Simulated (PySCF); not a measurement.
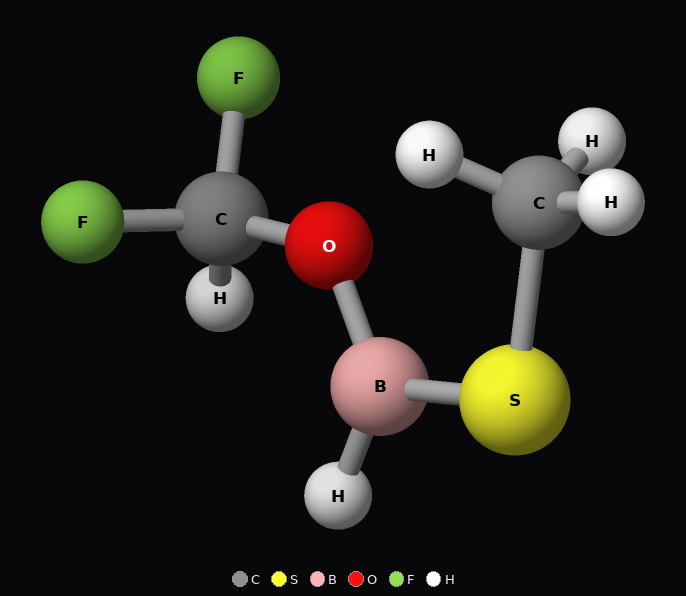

The computed structure is the end point of a GFN2-xTB optimisation. No frequency run is at hand to confirm it as a minimum. Method: PBE0/def2-SVPD, gas phase (PySCF 2.14.0). Excitations: vertical, linear response.

Q: What is the dipole moment?

A: 1.14 D.

Q: What is the mean static polarisability?

A: 66.4 bohr³.

Q: Give the lowest vertical singlet excitation at this level.

A: 6.22 eV.

Q: Give the HOMO energy (Kohn–Sham orbital) at this level.

A: −7.75 eV.

The geometry is semi-empirical. Around B such bond lengths and angles can be off by a tenth of an ångström or more and by several degrees, and values that hang on the shape move with them.

The TDDFT PBE0/def2-SVPD run behind this (12 atoms in its input) needed 41 s of wall time on one thread of Intel Xeon at 2.7 GHz, with a peak memory of 0.79 GiB. The host was shared with other jobs, which can slow a run.
